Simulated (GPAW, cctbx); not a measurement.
# RhTe: does the functional change the density? PBE, LDA and SCAN

RhTe (space group P6₃/mmc, No. 194), with a = 3.478 Å and c = 7.650 Å. The same cell was run with PBE, LDA and SCAN in GPAW, and the bars show how far three structure factors of the conventional cell lie from those by PBE. The cell and the atoms were relaxed with PBE first. Core electrons are frozen as in free atoms, for SCAN as in those by PBE.

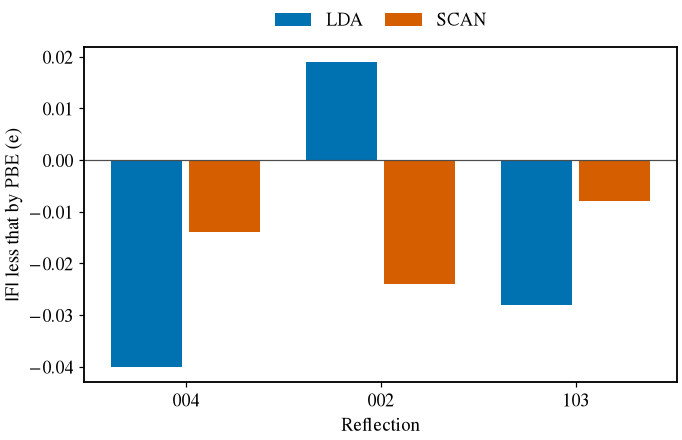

```
functional  F(004) (e)  F(002) (e)  F(103) (e)
       PBE     141.093      11.845      56.684
       LDA     141.053      11.864      56.656
      SCAN     141.079      11.821      56.676
```

The largest difference is −0.040 e, by LDA on 004. For comparison, bonding itself changes |F| of 004 by −0.338 e with PBE, so the choice of functional is a small correction to it. Whether RhTe takes this structure at room conditions isn't tested here.

Unless a measurement is named, the values are calculated.

Run times and hardware (TeRh), on shared hosts:

| program | run | level | atoms | k-mesh | cutoff | hardware | runs | wall time |
| --- | --- | --- | --- | --- | --- | --- | --- | --- |
| GPAW | SCF and density | PBE | 4 | 8×8×3 | 450 eV | 4 MPI ranks of Arm Neoverse N1 | 1 | 19 s |
| cctbx | structure factors | – | – | – | – | 1 thread of Arm Neoverse N1 | 3 | 0.43 to 0.54 s each |
| GPAW | SCF and density | LDA | 4 | 8×8×3 | 450 eV | 4 MPI ranks of Arm Neoverse N1 | 1 | 20 s |
| GPAW | SCF and density | SCAN | 4 | 8×8×3 | 450 eV | 4 MPI ranks of Arm Neoverse N1 | 1 | 59 s |

Each time is that of one step. Some steps read the files of earlier runs, which need not all be listed here.
